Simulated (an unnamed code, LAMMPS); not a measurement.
# A ladder of settings on liquid Li2CO3 at 1100 K (114 atoms), part 3 of 3

Aim: see how far forces, energy, pressure and gap of liquid Li2CO3 at 1100 K (114 atoms) move when the settings change, and what each change costs. A setting counts as converged where the r.m.s. difference of forces stays under 1 % of the r.m.s. force.

unnamed code; Kohn-Sham DFT, PBE, PAW (set soft_2), plane waves.

The cell: 19 C, 57 O and 38 Li. The starting topology of bonds comes from the classical model. Sampling is at Γ alone, for a cell whose shortest periodic width is 11 Å.

So far. Step 8 (Cutoff 300 eV): Forces differ from the reference by 110 meV/Å r.m.s., 4.2 % of their size, over a tolerance of 1 %; the energy by +256 meV/atom and the pressure by +0.65 GPa. The setting is coarser than the default on purpose. Step 9 (Support functions medium): Forces differ from the reference by 6.3 meV/Å r.m.s., 0.24 % of their size, well within a tolerance of 1 %; the energy by -5.0 meV/atom and the pressure by -0.032 GPa.

## Step 11: What the reference run shows

With the settings judged, the reference run is read for its physics.

Neighbours are counted within 2.58 Å (O-Li), 1.73 Å (O-C).

Length of the force by element and coordination:

| element | coordination | atoms | mean length of the force (eV/Å) | spread | least | most |
| --- | --- | --- | --- | --- | --- | --- |
| C | all | 19 | 5.10 | 2.39 | 1.55 | 9.38 |
| Li | all | 38 | 0.772 | 0.362 | 0.169 | 1.48 |
| Li | 2 | 2 | 0.495 | 0.0697 | 0.425 | 0.564 |
| Li | 3 | 5 | 0.459 | 0.190 | 0.169 | 0.686 |
| Li | 4 | 14 | 0.840 | 0.348 | 0.402 | 1.48 |
| Li | 5 | 17 | 0.841 | 0.369 | 0.194 | 1.38 |
| O | all | 57 | 4.51 | 2.98 | 0.837 | 14.8 |
| O | 2 | 2 | 4.67 | 1.54 | 3.13 | 6.21 |
| O | 3 | 15 | 4.51 | 3.37 | 1.08 | 14.8 |
| O | 4 | 32 | 4.39 | 2.90 | 0.837 | 12.5 |
| O | 5 | 8 | 4.96 | 2.72 | 1.41 | 10.7 |

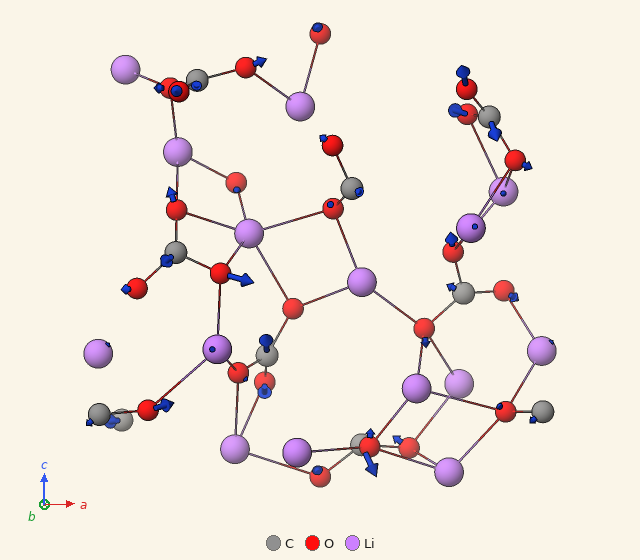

Forces as arrows; the longest in the cell is 14.8 eV/Å. Drawn is a slice 4 Å thick, seen along the normal of the ac plane. Bonds to atoms that aren't drawn are left out.

Intrinsic-atomic-orbital charges by element and coordination:

| element | coordination | atoms | mean charge (e) | spread | least | most |
| --- | --- | --- | --- | --- | --- | --- |
| C | all | 19 | 0.611 | 0.026 | 0.545 | 0.666 |
| Li | all | 38 | 0.774 | 0.0175 | 0.748 | 0.828 |
| Li | 2 | 2 | 0.816 | 0.0129 | 0.803 | 0.828 |
| Li | 3 | 5 | 0.788 | 0.0179 | 0.767 | 0.818 |
| Li | 4 | 14 | 0.771 | 0.0136 | 0.748 | 0.794 |
| Li | 5 | 17 | 0.768 | 0.011 | 0.750 | 0.790 |
| O | all | 57 | -0.720 | 0.0439 | -0.806 | -0.633 |
| O | 2 | 2 | -0.681 | 0.0063 | -0.688 | -0.675 |
| O | 3 | 15 | -0.701 | 0.0449 | -0.784 | -0.633 |
| O | 4 | 32 | -0.731 | 0.0402 | -0.806 | -0.645 |
| O | 5 | 8 | -0.719 | 0.0436 | -0.771 | -0.655 |

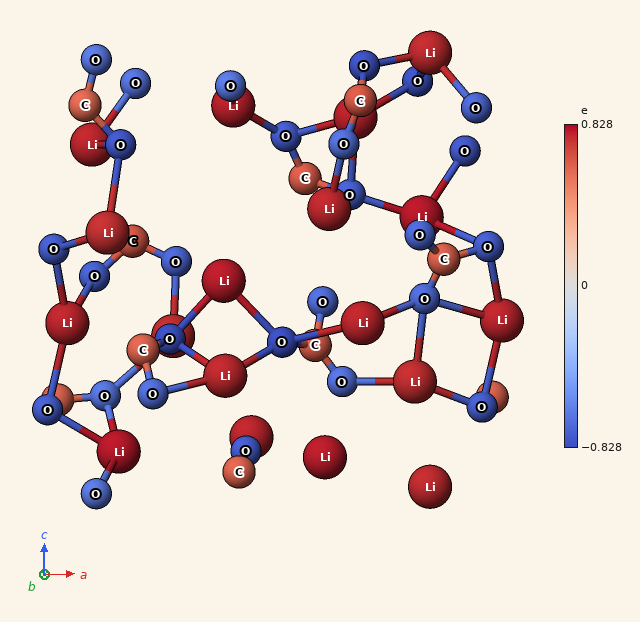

Atoms coloured by intrinsic-atomic-orbital charge. Drawn is a slice 4 Å thick, seen along the normal of the ac plane. Bonds to atoms that aren't drawn are left out.

States in the cell by windows of 1 eV, zero at the Fermi level; the larger projections on atomic orbitals stand beside the total:

| from (eV) | to (eV) | total | O p | Li s | C p | O s |
| --- | --- | --- | --- | --- | --- | --- |
| -18 | -11 | 0.0 | 0.0 | 0.0 | 0.0 | 0.0 |
| -11 | -10 | 8.8 | 4.9 | 0.5 | 0.1 | 2.3 |
| -10 | -9 | 22.8 | 13.1 | 1.0 | 2.0 | 4.9 |
| -9 | -8 | 51.1 | 31.8 | 1.3 | 9.2 | 7.2 |
| -8 | -7 | 59.8 | 38.2 | 0.9 | 12.6 | 7.1 |
| -7 | -6 | 9.5 | 6.3 | 0.1 | 1.7 | 1.3 |
| -6 | -5 | 5.1 | 4.8 | 0.2 | 0.0 | 0.0 |
| -5 | -4 | 48.4 | 45.8 | 1.3 | 0.2 | 0.3 |
| -4 | -3 | 66.2 | 63.5 | 1.1 | 0.3 | 0.3 |
| -3 | -2 | 45.2 | 43.9 | 0.4 | 0.1 | 0.1 |
| -2 | -1 | 18.5 | 18.1 | 0.1 | 0.0 | 0.0 |
| -1 | 0 | 6.7 | 6.5 | 0.0 | 0.0 | 0.0 |
| 0 | 1 | 4.0 | 1.6 | 0.4 | 1.3 | 0.1 |
| 1 | 2 | 0.1 | 0.0 | 0.1 | 0.0 | 0.0 |
| 2 | 3 | 9.3 | 1.8 | 3.7 | 1.9 | 0.6 |
| 3 | 4 | 25.4 | 7.0 | 5.9 | 7.6 | 0.9 |
| 4 | 5 | 21.7 | 3.8 | 7.8 | 4.0 | 1.1 |

Between -26 and -18 eV lie 114 more states.

The stored curve holds about 456 of the 532 electrons; the rest, give or take the few that broadening carries across the Fermi level, lie in deeper levels below its range.

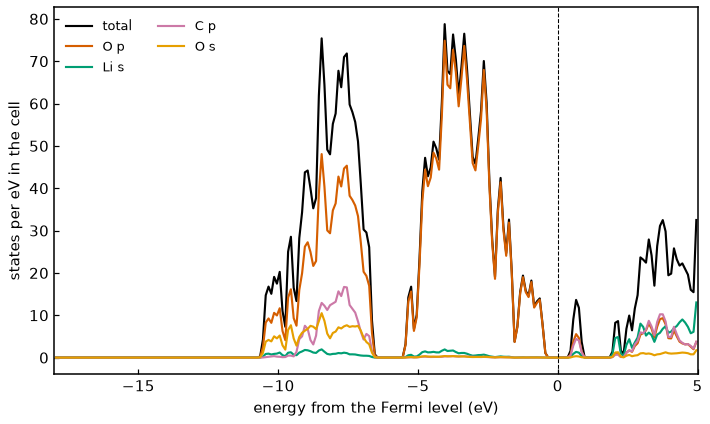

Total and projected density of states, with the broadening of the input.

The levels nearest the highest filled one (over half full), pooled over k-points and spins:

| level less the highest filled one (eV) | occupation |
| --- | --- |
| -0.646 | 2 |
| -0.563 | 2 |
| -0.395 | 2 |
| -0.312 | 2 |
| -0.134 | 2 |
| 0 | 2 |
| 1.21 | 0 |
| 1.35 | 0 |
| 2.71 | 0 |
| 3.13 | 0 |
| 3.37 | 0 |
| 3.53 | 0 |

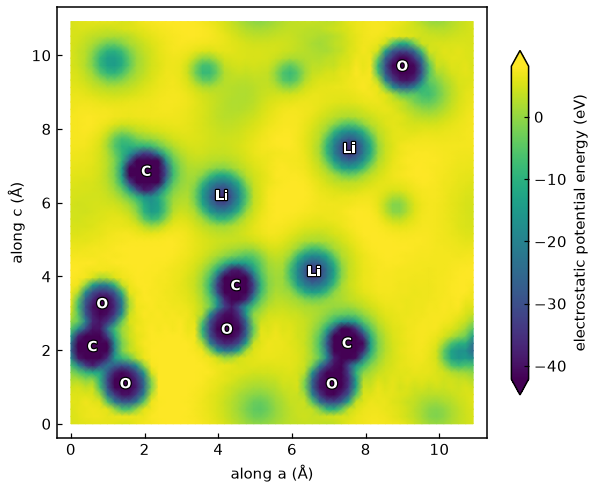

Electrostatic potential energy in the ac plane at fractional y = 0.359, with atoms of C and O and Li within 0.2 Å of it. With pseudopotentials it is smooth inside the atoms' cores, unlike the true potential. The map starts off the cell's origin, so that atoms lie inside it.

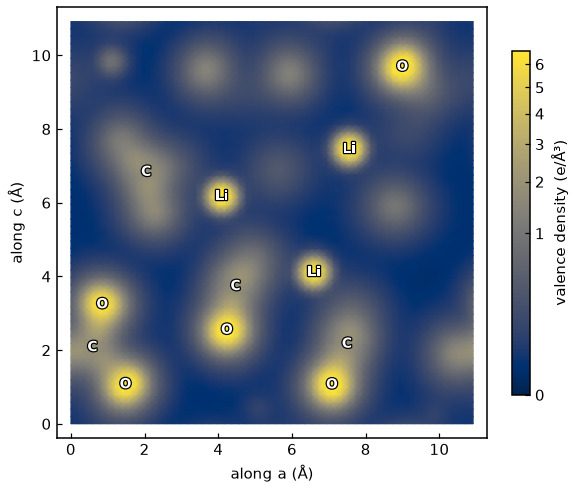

Valence density in the ac plane at fractional y = 0.359, with atoms of C and O and Li within 0.2 Å of it. It is the smooth field of the valence electrons, not physical close to the nuclei. The map starts off the cell's origin, so that atoms lie inside it. The colour scale is stretched toward low values.

Mean intrinsic-atomic-orbital charges: C +0.61, Li +0.77, O -0.72 e.

## Step 12: Distances and neighbours

Bonds and neighbours are counted at the geometry of the runs.

Density 1.79 g/cm³, 11.41 Å³ an atom.

g(r), total and by pair (bins of 0.2 Å):

| r (Å) | total | O-O | O-Li | O-C | Li-Li | Li-C | C-C |
| --- | --- | --- | --- | --- | --- | --- | --- |
| 1.10 | 0.35 | 0.00 | 0.00 | 2.11 | 0.00 | 0.00 | 0.00 |
| 1.30 | 2.50 | 0.00 | 0.00 | 15.03 | 0.00 | 0.00 | 0.00 |
| 1.50 | 0.00 | 0.00 | 0.00 | 0.00 | 0.00 | 0.00 | 0.00 |
| 1.70 | 0.03 | 0.00 | 0.08 | 0.00 | 0.00 | 0.00 | 0.00 |
| 1.90 | 0.93 | 0.17 | 2.66 | 0.00 | 0.00 | 0.00 | 0.00 |
| 2.10 | 1.63 | 2.27 | 2.99 | 0.00 | 0.00 | 0.61 | 0.00 |
| 2.30 | 1.19 | 1.44 | 1.85 | 0.00 | 0.13 | 1.75 | 0.00 |
| 2.50 | 0.63 | 0.00 | 1.03 | 0.00 | 1.00 | 1.60 | 0.00 |
| 2.70 | 0.69 | 0.26 | 0.69 | 0.00 | 0.80 | 2.79 | 0.00 |
| 2.90 | 0.77 | 0.98 | 0.71 | 0.11 | 0.85 | 1.62 | 0.00 |
| 3.10 | 0.92 | 1.10 | 0.59 | 0.34 | 1.11 | 2.38 | 0.00 |
| 3.30 | 1.20 | 1.38 | 0.92 | 1.04 | 1.77 | 1.52 | 0.28 |
| 3.50 | 0.95 | 1.12 | 0.83 | 0.97 | 1.11 | 0.77 | 0.72 |
| 3.70 | 1.11 | 1.17 | 0.98 | 1.71 | 1.47 | 0.37 | 0.41 |
| 3.90 | 1.08 | 1.03 | 1.15 | 1.34 | 1.17 | 0.52 | 0.95 |
| 4.10 | 1.09 | 1.02 | 0.98 | 1.82 | 0.90 | 0.43 | 1.92 |
| 4.30 | 1.04 | 0.92 | 1.00 | 1.34 | 1.05 | 0.62 | 2.46 |
| 4.50 | 0.99 | 0.89 | 0.90 | 1.27 | 0.99 | 0.68 | 2.68 |
| 4.70 | 1.02 | 1.09 | 1.12 | 0.96 | 0.91 | 0.61 | 1.79 |
| 4.90 | 0.95 | 1.02 | 1.05 | 0.80 | 0.78 | 0.90 | 1.08 |
| 5.10 | 1.03 | 1.25 | 0.97 | 0.99 | 0.87 | 1.02 | 0.77 |
| 5.30 | 1.01 | 1.10 | 0.93 | 1.06 | 0.99 | 0.97 | 1.13 |

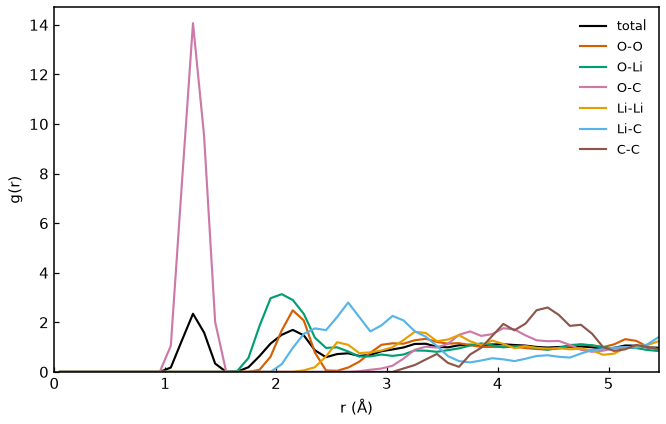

Pair distribution functions, lightly smoothed.

Bonds by pair of elements; cutoffs follow the first minimum of g(r), held within bounds set by covalent radii, and pairs that aren't listed don't count as bonded:

| pair A-B | cutoff (Å) | bonds | mean length (Å) | spread (Å) | shortest (Å) | B about A | A about B |
| --- | --- | --- | --- | --- | --- | --- | --- |
| O-Li | 2.58 | 160 | 2.15 | 0.195 | 1.77 | 2.81 | 4.21 |
| O-C | 1.73 | 57 | 1.26 | 0.051 | 1.14 | 1 | 3 |

How many atoms have how many bonded neighbours:

| element | mean | 2 | 3 | 4 | 5 |
| --- | --- | --- | --- | --- | --- |
| C | 3 | 0 | 19 | 0 | 0 |
| Li | 4.21 | 2 | 5 | 14 | 17 |
| O | 3.81 | 2 | 15 | 32 | 8 |

First main peaks of g(r), for some of the pairs, lie near 2.2 Å (O-O), 2.0 Å (O-Li) and 1.3 Å (O-C). By these cutoffs all C atoms have 3, 45 % of Li atoms have 5 and 56 % of O atoms have 4 bonded neighbours.

Local excerpt of 14 atoms (numbers count through the whole input) about Li102, picked at random; x, y, z are measured from there.

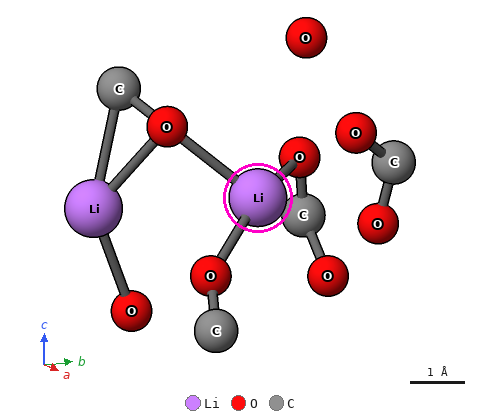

The atoms of the table, within 3.4 Å (arrows a, b, c point along x, y, z); some may hide others; the central atom is ringed.

| atom | x | y | z | distance (Å) | bonds | intrinsic-atomic-orbital charge (e) | Fx | Fy | Fz (eV/Å) |
| --- | --- | --- | --- | --- | --- | --- | --- | --- | --- |
| Li102 | 0.00 | 0.00 | 0.00 | 0.00 | 4 | 0.76 | 0.35 | 0.26 | -0.03 |
| O66 | 0.99 | -1.37 | -1.22 | 2.09 | 3 | -0.66 | -1.73 | 0.80 | 3.55 |
| O63 | -1.52 | 1.49 | 0.40 | 2.17 | 3 | -0.64 | 3.14 | -3.68 | 4.95 |
| O26 | -0.39 | -1.67 | 1.40 | 2.22 | 5 | -0.69 | 0.89 | -2.60 | -0.67 |
| O30 | 1.86 | 1.65 | -0.30 | 2.51 | 4 | -0.64 | -2.00 | -0.05 | -4.22 |
| C61 | -1.80 | 1.69 | -0.77 | 2.58 | 3 | 0.58 | 2.62 | 3.80 | -3.31 |
| O62 | -0.89 | 1.80 | -1.77 | 2.68 | 3 | -0.77 | -0.39 | -2.26 | 0.04 |
| C29 | 2.09 | 1.87 | 0.89 | 2.94 | 3 | 0.60 | 3.16 | 2.44 | 0.71 |
| Li90 | -1.39 | -2.75 | -0.24 | 3.09 | 4 | 0.77 | -0.45 | 0.49 | -0.11 |
| O55 | -0.13 | 1.04 | 2.94 | 3.12 | 3 | -0.68 | 0.78 | -1.56 | -5.64 |
| O31 | 2.54 | 0.92 | 1.60 | 3.14 | 4 | -0.75 | -0.27 | -2.50 | 2.22 |
| C65 | 1.81 | -1.62 | -2.11 | 3.21 | 3 | 0.58 | 0.73 | 0.79 | -2.73 |
| C25 | -1.44 | -2.21 | 1.99 | 3.31 | 3 | 0.55 | -3.10 | 7.84 | -1.10 |
| O8 | -1.69 | -1.85 | -2.31 | 3.41 | 4 | -0.69 | 0.13 | -1.32 | 1.21 |

The column of bonds counts only the pairs O-Li within 2.58 Å, O-C within 1.73 Å; other neighbours, such as metal atoms beside each other in a compound, aren't counted, and periodic images can show an atom twice.

## Step 13: Summary of results

| Property | Result |
| --- | --- |
| free energy per atom | -394.1154 eV/atom |
| pressure | 7.846 GPa |
| r.m.s. force component | 2.592 eV/Å |
| gap (highest filled to lowest empty level) | 1.21 eV |
| wall time of the 7 DFT runs | 14 min |

In words: No finished run tests a higher cutoff or a denser k-mesh on its own, so convergence there is open. Of the numerical variants, support functions medium (0.24 %) and support functions low (0.24 %) stay within 1 % of the reference; cutoff 300 eV (4.2 %) and cutoff 250 eV (10 %) lie over 1 %. Among the changes of functional, dispersion, potentials or spin set against this reference, functional LDA moves the forces most, by 312 meV/Å r.m.s. (12 %). At 114 atoms the fastest of the runs at a preset level, support functions low, takes roughly 6.6 times the time of plane waves (whose run also made extra analyses, so the like-for-like ratio is larger), in 13 SCF cycles against 11. Differences between support functions and plane waves include what basis error the plane-wave run still has.

Between filled and empty levels lie 1.21 eV (at Γ alone); a semilocal functional tends to put such gaps too low. In a disordered cell it changes from sample to sample and from frame to frame. By these cutoffs all C atoms have 3, 45 % of Li atoms have 5 and 56 % of O atoms have 4 bonded neighbours.

Caveats: The force components of 2.6 eV/Å r.m.s. reflect the temperature of the frame as well as the gap between the generating potential and DFT. The stress is far from hydrostatic: its diagonal is 6.4, 6.7, 10.5 GPa, compression counted positive. The pressure of 7.8 GPa is that of one thermal frame, in which the classical model's bond lengths enter as well as the volume, without the kinetic term.

Measured cost of this study's runs, whether or not they are used above (Li2CO3, 114 atoms), on shared hosts:

| program | run | level | k-mesh | cutoff | hardware | wall time |
| --- | --- | --- | --- | --- | --- | --- |
| unnamed code | SCF and DOS | PBE | 1×1×1 | 420 eV | 4 threads of Arm Neoverse N1 | 44 s |
| unnamed code | SCF and DOS | PBE, low-accuracy support functions | 1×1×1 | 420 eV | 4 threads of Arm Neoverse N1 | 4.8 min |
| unnamed code | SCF and DOS (altered settings) | PBE | 1×1×1 | 250 eV | 4 threads of Arm Neoverse N1 | 24 s |
| unnamed code | SCF and DOS | r2SCAN | 1×1×1 | 500 eV | 4 threads of Arm Neoverse N1 | 96 s |
| unnamed code | SCF and DOS | LDA | 1×1×1 | 420 eV | 4 threads of Arm Neoverse N1 | 38 s |
| unnamed code | SCF and DOS (altered settings) | PBE | 1×1×1 | 300 eV | 4 threads of Arm Neoverse N1 | 26 s |
| unnamed code | SCF and DOS | PBE, medium-accuracy support functions | 1×1×1 | 464 eV | 4 threads of Arm Neoverse N1 | 5.3 min |

[Hosts, paths, dates, database ids (printed as entryN), source tags and the programs' standing remarks are cut or masked in the printed files.]
